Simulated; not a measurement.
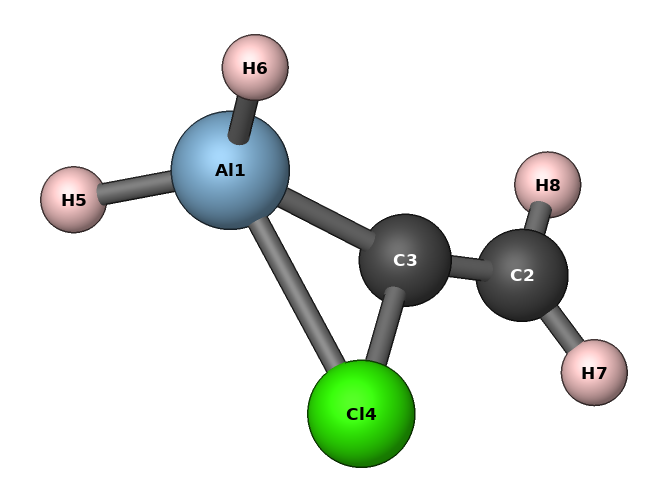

The questions are on Mulliken charges. The computed structure is the end point of a PBE0-D4/def2-TZVP optimisation. No frequency run is at hand to confirm it as a minimum. Properties computed with RKS PBE0-D4/def2-TZVP.

List the Mulliken charges.

```tsv
atom	value (e)
Al1	0.37
C2	−0.27
C3	−0.09
Cl4	−0.11
H5	−0.10
H6	−0.10
H7	0.15
H8	0.15
```

Mulliken values depend strongly on the basis set and can even reverse the polarity of a bond.

The PBE0-D4/def2-TZVP run behind this (8 atoms in its input) took 30 s of wall time on 2 threads of Arm Neoverse V1. The host was shared with other jobs. The program was a development build.
